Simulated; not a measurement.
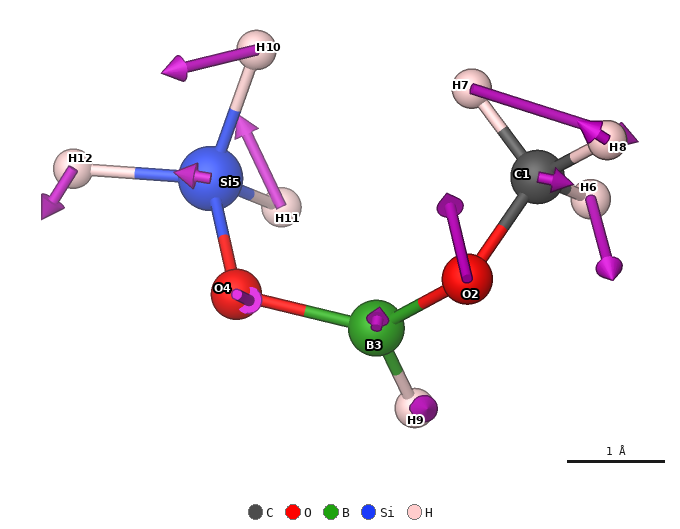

A relaxation of CH7BO2Si (coarse preliminary run). The starting structure is drawn; purple arrows show the displacements, at their true length. The two geometries are superimposed by the best rigid fit.

A ball-and-stick model, seen at a tilt.

The start comes from a force field.

Computed with RKS PBE-D4/def2-SVP.

Input file:
```yaml
crystal:
  periodic: [false, false, false]
  atoms:
    - {symbol: C, position_ang: [-1.117600, -0.002700, 1.469700]}
    - {symbol: O, position_ang: [-1.555200, -0.768900, 0.371200]}
    - {symbol: B, position_ang: [-0.383900, -1.137500, -0.411400]}
    - {symbol: O, position_ang: [0.034300, -0.447700, -1.659800]}
    - {symbol: Si, position_ang: [1.235900, 0.640100, -1.328000]}
    - {symbol: H, position_ang: [-0.436000, -0.458500, 2.122600]}
    - {symbol: H, position_ang: [-0.737600, 1.023500, 1.118800]}
    - {symbol: H, position_ang: [-2.027900, 0.274800, 2.062400]}
    - {symbol: H, position_ang: [0.226500, -2.118700, -0.080000]}
    - {symbol: H, position_ang: [0.697200, 1.857100, -0.646000]}
    - {symbol: H, position_ang: [2.248300, 0.029000, -0.430000]}
    - {symbol: H, position_ang: [1.892900, 1.054300, -2.555600]}
basis:
  gaussian: {orbitals: def2-SVP}
hamiltonian: {xc: pbe, dispersion: d4}
relax: {f_tol: 0.03, max_steps: 200}
```

Launched with:
```bash
dft run in.yaml --threads 4 --pin off --events-out ev --progress --plain --max-ram 10444MiB
```

Question: What did the optimiser do to the structure, and how much energy did it gain?

Answer: The energy falls by 1.483 eV in 25 accepted moves (27 points after the start). Largest force component: 3 eV/Å at the start, 0.025 eV/Å at the end. The line search rejected the trial steps at points 12, 15 of the run, counted from 0. The largest move after the best rigid fit is that of H7, 1.91 Å. By element the largest moves are H 1.91 Å, O 1.43 Å, Si 0.40 Å, C 0.39 Å, B 0.29 Å. Some distances before and after: B3–O4 1.486 → 1.366 Å, O2–B3 1.456 → 1.366 Å, C1–H6 1.048 → 1.112 Å, Si5–H12 1.453 → 1.499 Å. Bond angles that change, for instance: B3–O4–Si5 109.9° → 127.0°, C1–O2–B3 107.9° → 122.7°, H7–C1–H8 102.1° → 108.2°. Among other motions, groups turn about B3–O4 by about 95°, O2–B3 by about 85°, C1–O2 by about 60°.

Cost: the run behind this (12 atoms in its input) took 15 s on 4 threads of AMD EPYC 9R45. The host was shared with other jobs. The program was a development build.
